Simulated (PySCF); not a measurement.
## Single-point calculation of CGe

System: CGe, multiplicity 3.
Method: UHF/6-31g* (PySCF 2.14.0).

The run did not end well.

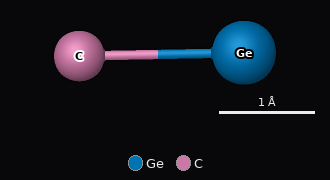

Figure 1. The structure as given in the input (ball-and-stick view, seen at a tilt). Sticks mark near contacts. Bond lengths as drawn: C–Ge 1.74 Å.

## Input file
```python
from pyscf import gto, scf

mol = gto.M(
    atom='Ge 0 0 0; C 0 0 1.739',
    basis='6-31g*',
    charge=0,
    spin=2,
    symmetry=True,
    verbose=4,
)
mf = scf.UHF(mol)
mf = mf.density_fit(auxbasis='def2-universal-jkfit')
mf = mf.newton()
mf.kernel()
mf.dip_moment()
print('orbital energies (hartree):', [e[max(0, n-3):n+3].round(4) for e, n in zip(mf.mo_energy, mol.nelec)])
```

Command:
```bash
OMP_NUM_THREADS=1 python input.py
```

## Log
```
PySCF version 2.14.0

[INPUT] verbose = 4
[INPUT] num. atoms = 2
[INPUT] num. electrons = 38
[INPUT] charge = 0
[INPUT] spin (= nelec alpha-beta = 2S) = 2
[INPUT] symmetry True subgroup None
[INPUT] Mole.unit = angstrom
[INPUT] Symbol           X                Y                Z      unit          X                Y                Z       unit  Magmom
[INPUT]  1 Ge     0.000000000000   0.000000000000   0.000000000000 AA    0.000000000000   0.000000000000   0.000000000000 Bohr   0.0
[INPUT]  2 C      0.000000000000   0.000000000000   1.739000000000 AA    0.000000000000   0.000000000000   3.286233730619 Bohr   0.0

nuclear repulsion = 58.4255460015181
point group symmetry = Coov
symmetry origin: [0.         0.         0.51887901]
symmetry axis x: [1. 0. 0.]
symmetry axis y: [0. 1. 0.]
symmetry axis z: [0. 0. 1.]
num. orbitals of irrep A1 = 18
num. orbitals of irrep E1x = 10
num. orbitals of irrep E1y = 10
num. orbitals of irrep E2x = 4
num. orbitals of irrep E2y = 4
number of shells = 18
number of NR pGTOs = 122
number of NR cGTOs = 46
basis = 6-31g*
ecp = {}
Freeze 0 electrons in irreps []
    38 free electrons in irreps A1 E1x E1y E2x E2y

******** <class 'pyscf.soscf.newton_ah.SecondOrderDFSymAdaptedUHF'> ********
method = SecondOrderDFSymAdaptedUHF
initial guess = minao
damping factor = 0
level_shift factor = 0
DIIS = <class 'pyscf.scf.diis.CDIIS'>
diis_start_cycle = 1
diis_space = 8
diis_damp = 0
SCF conv_tol = 1e-09
SCF conv_tol_grad = None
SCF max_cycles = 50
direct_scf = False
number electrons alpha = 20  beta = 18
******** <class 'pyscf.df.df_jk.DFSymAdaptedUHF'> Newton solver flags ********
SCF tol = 1e-09
conv_tol_grad = None
max. SCF cycles = 50
direct_scf = False
max_cycle_inner = 12
max_stepsize = 0.05
ah_start_tol = 1e+09
ah_level_shift = 0
ah_conv_tol = 1e-12
ah_lindep = 1e-14
ah_start_cycle = 1
ah_max_cycle = 40
ah_grad_trust_region = 2.5
kf_interval = 4
kf_trust_region = 5
canonicalization = True
Set conv_tol_grad to 3.16228e-05
******** <class 'pyscf.df.df.DF'> ********
auxbasis = def2-universal-jkfit
alpha HOMO (A1) = -0.14070020272254  LUMO (E1x) = 0.0465384481510034
beta  HOMO (E1x) = -0.179278198849248  LUMO (E1x) = -0.179278198849248

WARN: HOMO -0.14070020272254 >= LUMO -0.179278198849248

WARN: alpha-A1 HOMO -0.14070020272254 > system LUMO -0.179278198849248

WARN: alpha-E1x HOMO -0.179278198849248 > system LUMO -0.179278198849248

WARN: alpha-E1y HOMO -0.179278198849248 > system LUMO -0.179278198849248

WARN: beta-A1 LUMO -0.14070020272254 < system HOMO -0.14070020272254

WARN: beta-E1x HOMO -0.179278198849248 > system LUMO -0.179278198849248

WARN: beta-E1y LUMO -0.179278198849248 < system HOMO -0.14070020272254

Initial guess E= -2112.72280594733  |g|= 0.153578
macro= 0  E= -2112.76570731488  delta_E= -0.0429014  |g|= 0.0804141  4 KF 20 JK
macro= 1  E= -2112.78022530684  delta_E= -0.014518  |g|= 0.0289776  3 KF 11 JK
macro= 2  E= -2112.78177269711  delta_E= -0.00154739  |g|= 0.0348065  2 KF 7 JK
macro= 3  E= -2112.78184737044  delta_E= -7.46733e-05  |g|= 0.0226108  2 KF 6 JK
macro= 4  E= -2112.78192165813  delta_E= -7.42877e-05  |g|= 0.0243241  2 KF 6 JK
macro= 5  E= -2112.78202713462  delta_E= -0.000105476  |g|= 0.0230562  2 KF 5 JK
macro= 6  E= -2112.78191624026  delta_E= 0.000110894  |g|= 0.0200125  2 KF 5 JK
macro= 7  E= -2112.78193920577  delta_E= -2.29655e-05  |g|= 0.0218214  2 KF 5 JK
macro= 8  E= -2112.78158711518  delta_E= 0.000352091  |g|= 0.0242724  2 KF 6 JK
macro= 9  E= -2112.78182692344  delta_E= -0.000239808  |g|= 0.0277143  2 KF 5 JK
macro= 10  E= -2112.7820397452  delta_E= -0.000212822  |g|= 0.0247251  2 KF 5 JK
macro= 11  E= -2112.78187317586  delta_E= 0.000166569  |g|= 0.0222233  2 KF 5 JK
macro= 12  E= -2112.78190883961  delta_E= -3.56638e-05  |g|= 0.0238941  2 KF 6 JK
macro= 13  E= -2112.78184094346  delta_E= 6.78962e-05  |g|= 0.0249158  2 KF 5 JK
macro= 14  E= -2112.7816520743  delta_E= 0.000188869  |g|= 0.0235046  2 KF 6 JK
macro= 15  E= -2112.78180234729  delta_E= -0.000150273  |g|= 0.0247907  2 KF 6 JK
macro= 16  E= -2112.78190521581  delta_E= -0.000102869  |g|= 0.0235602  2 KF 6 JK
macro= 17  E= -2112.78190395796  delta_E= 1.25785e-06  |g|= 0.0208771  2 KF 5 JK
macro= 18  E= -2112.78204482131  delta_E= -0.000140863  |g|= 0.0241781  2 KF 5 JK
macro= 19  E= -2112.78186333036  delta_E= 0.000181491  |g|= 0.019387  2 KF 5 JK
macro= 20  E= -2112.78190242056  delta_E= -3.90902e-05  |g|= 0.0228105  2 KF 6 JK
macro= 21  E= -2112.78190440189  delta_E= -1.98133e-06  |g|= 0.0214149  2 KF 5 JK
macro= 22  E= -2112.78160469422  delta_E= 0.000299708  |g|= 0.0234529  2 KF 6 JK
macro= 23  E= -2112.78180654249  delta_E= -0.000201848  |g|= 0.0280991  2 KF 5 JK
macro= 24  E= -2112.78161905005  delta_E= 0.000187492  |g|= 0.0252008  2 KF 6 JK
macro= 25  E= -2112.78181377011  delta_E= -0.00019472  |g|= 0.0272329  2 KF 5 JK
macro= 26  E= -2112.7818961586  delta_E= -8.23885e-05  |g|= 0.0250291  2 KF 6 JK
macro= 27  E= -2112.78187138114  delta_E= 2.47775e-05  |g|= 0.0229623  2 KF 5 JK
macro= 28  E= -2112.78188791768  delta_E= -1.65365e-05  |g|= 0.0234316  2 KF 6 JK
macro= 29  E= -2112.78189047222  delta_E= -2.55454e-06  |g|= 0.0231014  2 KF 5 JK
macro= 30  E= -2112.78189052691  delta_E= -5.46852e-08  |g|= 0.0231038  2 KF 6 JK
macro= 31  E= -2112.78187712969  delta_E= 1.33972e-05  |g|= 0.0231129  2 KF 5 JK
macro= 32  E= -2112.78188767528  delta_E= -1.05456e-05  |g|= 0.0233557  2 KF 6 JK
macro= 33  E= -2112.78189274103  delta_E= -5.06575e-06  |g|= 0.0231732  2 KF 5 JK
macro= 34  E= -2112.78188904507  delta_E= 3.69596e-06  |g|= 0.0230812  2 KF 6 JK
macro= 35  E= -2112.78188388729  delta_E= 5.15778e-06  |g|= 0.0231894  2 KF 5 JK
macro= 36  E= -2112.78188669614  delta_E= -2.80886e-06  |g|= 0.0232602  2 KF 6 JK
macro= 37  E= -2112.78189558437  delta_E= -8.88823e-06  |g|= 0.0231488  2 KF 5 JK
macro= 38  E= -2112.78188398422  delta_E= 1.16001e-05  |g|= 0.0230097  2 KF 6 JK
macro= 39  E= -2112.78189838776  delta_E= -1.44035e-05  |g|= 0.0231601  2 KF 5 JK
macro= 40  E= -2112.7818843637  delta_E= 1.40241e-05  |g|= 0.0229794  2 KF 6 JK
macro= 41  E= -2112.78189835411  delta_E= -1.39904e-05  |g|= 0.0231318  2 KF 5 JK
macro= 42  E= -2112.78188104928  delta_E= 1.73048e-05  |g|= 0.0229659  2 KF 6 JK
macro= 43  E= -2112.78190822567  delta_E= -2.71764e-05  |g|= 0.0231037  2 KF 5 JK
macro= 44  E= -2112.78187961408  delta_E= 2.86116e-05  |g|= 0.0227591  2 KF 6 JK
macro= 45  E= -2112.7819088334  delta_E= -2.92193e-05  |g|= 0.023098  2 KF 5 JK
macro= 46  E= -2112.78187861783  delta_E= 3.02156e-05  |g|= 0.0227579  2 KF 6 JK
macro= 47  E= -2112.78191340039  delta_E= -3.47826e-05  |g|= 0.023061  2 KF 5 JK
macro= 48  E= -2112.78187596074  delta_E= 3.74396e-05  |g|= 0.0226475  2 KF 6 JK
macro= 49  E= -2112.78191957131  delta_E= -4.36106e-05  |g|= 0.0230404  2 KF 5 JK
Canonicalize SCF orbitals
macro X = 50  E=-2112.78191957131  |g|= 0.0230404  total 104 KF 346 JK
SCF not converged.
SCF energy = -2112.78191957131 after 50 cycles  <S^2> = 2.4984323  2S+1 = 3.3156793

WARN: Orbital degeneracy broken

Dipole moment(X, Y, Z, Debye):  0.00000,  0.00000, -0.10573
orbital energies (hartree): [array([-0.4445, -0.425 , -0.383 ,  0.0476,  0.0753,  0.1589]), array([-0.7528, -0.4284, -0.2921, -0.0163,  0.066 ,  0.1572])]
```

## What the run reported

| quantity | value |
| --- | --- |
| outcome | not converged |
| SCF energy | −2112.781920 hartree |
| ⟨S²⟩ | 2.498 |
| dipole moment | 0.11 D |
| hardware | 1 CPU thread, shared host |
| wall time | 2.4 s |

## Diagnosis

The run did not converge. Its last values are not results. Notes on the run: Orbital degeneracy broken.

Hardware: one thread of AMD EPYC 9R45. The machine was shared with other jobs.
